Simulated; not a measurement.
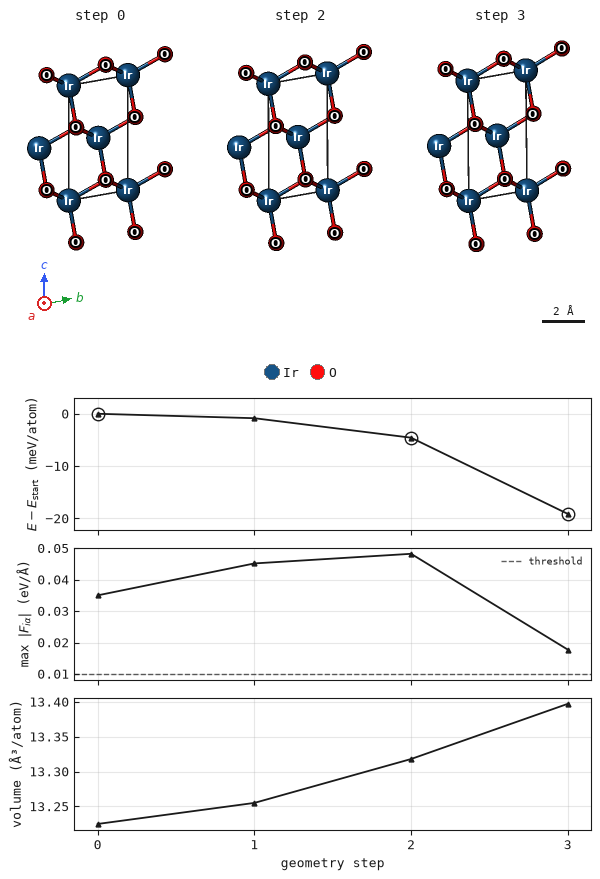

Frames of a relaxation of solid IrO (built on the zinc blende type), marked on the history of the run. Style: ball-and-stick. Shown: the reduced cell, along the a axis. Lengths and directions refer to the drawn axes.

Case: antiferromagnetic, doubled cell, propagation vector (0, 0, 1/2).

All numbers below come from an electronic-structure code, DFT r2SCAN, scalar-relativistic, plane waves, PAW.

The input:
```yaml
crystal:
  lattice:
    - [0.0, 2.3648116834, 2.3648116834]
    - [2.3648116834, 0.0, 2.3648116834]
    - [4.7296233667, 4.7296233667, 0.0]
  atoms:
    - { symbol: Ir, position: [0.0, 1.0, 1.0], spin: 1.0 }
    - { symbol: O, position: [0.25, 0.25, 0.125] }
    - { symbol: Ir, position: [0.0, 1.0, 0.5], spin: -1.0 }
    - { symbol: O, position: [0.25, 0.25, 0.625] }
basis:
  ecutwfc: 500
kpoints:
  mp_grid: { grid: [16, 16, 8] }
hamiltonian:
  xc: r2scan
scf:
  occupations: { method: gaussian, width: 0.1 }
output:
  forces: true
  stress: true
  eigenvalues: true
  populations: true
magnetization:
  spin_polarized: true
relax:
  adjacent_minimum: "off"
  f_tol: 0.01
  max_steps: 60
  cell: { stress_tol: 0.05 }
```

Command:
```bash
dft run input.yaml --threads 1 --pin off --max-ram 2560MiB --backend cpu --events-out ev --progress --plain --runs-dir out
```

Q: What happens along the run?

A: The run was cut off at its time limit before the relaxation converged, so the last structure is only a point on the way. The largest moves relative to the cell, 0.013 Å, are those of Ir1, O2, Ir3 and O4. O4 goes along [−1 −1 3]. By element the largest moves are O 0.013 Å, Ir 0.013 Å. The volume changes by +1.3 %, with a = b 3.344 → 3.290 Å (−1.6 %), c 5.793 → 6.023 Å (+4.0 %), α 73.2° → 74.1°, β 73.2° → 74.1°. Near-neighbour distances that change, for instance: Ir1–O4 2.048 → 2.117 Å, Ir1–O2 2.048 → 2.039 Å. The space group (tolerance 0.01 Å) goes from F-43m (No. 216) to R3m (No. 160). Over 3 geometry steps the energy falls by 19.1 meV per atom. The largest force component goes from 0.035 to 0.018 eV/Å. Pressure: 0.47 GPa at the start and −1.71 GPa at the end. From step 0 to 2: volume +0.7 %, energy −4.6 meV per atom. From step 2 to 3: volume +0.6 %, energy −14.6 meV per atom.

```
step  E − E(0), meV/atom  largest force component, eV/Å  pressure, GPa  volume, Å³/atom
   0                0.00                         0.0350           0.47           13.225
   1               -0.85                         0.0452           0.14           13.255
   2               -4.57                         0.0482          -0.60           13.318
   3              -19.12                         0.0177          -1.71           13.397
```

The r2SCAN cell relaxation behind this (4 atoms in its input) was stopped at its time limit after 7.3 min of wall time on one thread of Intel Xeon Platinum 8488C (Sapphire Rapids), with a peak memory of 0.96 GiB. The host was shared, so the time is rough. The program was a development build.
